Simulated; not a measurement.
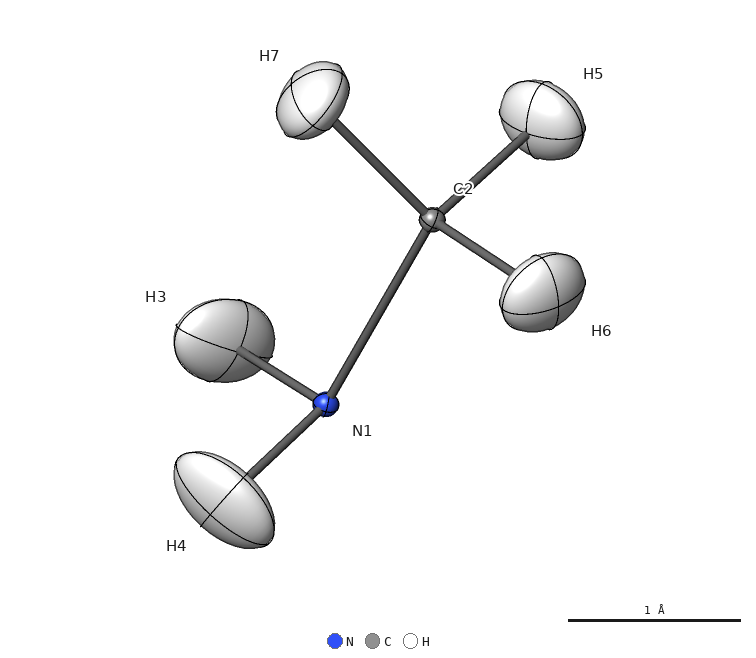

Displacement ellipsoids at the 50 % level, enlarged 1.5 times, from the internal vibrations of the free molecule (harmonic, no overall translation or rotation; no half-axis is drawn under 0.075 Å). Vibrations computed with RKS PBE0-D4/def2-TZVP. Temperature: 100 K.

**Which atom moves most?**

H3, H4, with U_eq = 0.0137 Å².

**Does H3 move more along its bond or across it?**

Across it: the root-mean-square amplitude is 0.068 Å along the bond and up to 0.156 Å across, since bending and torsion are softer than stretching.

List U_eq and the three principal root-mean-square amplitudes for each kind of atom.

```tsv
atom	U_eq (Å²)	rms amplitudes (Å)
N1	0.00035	0.015, 0.015, 0.025
C2	0.00044	0.017, 0.017, 0.027
H3, H4	0.0137	0.067, 0.112, 0.156
H5, H6	0.0105	0.072, 0.108, 0.120
H7	0.0098	0.073, 0.109, 0.111
```

Run time: the PBE0-D4/def2-TZVP vibrational analysis behind this (7 atoms in its input) took 49 s of wall time on 4 threads of AMD EPYC. The host was shared, and the program was a development build.
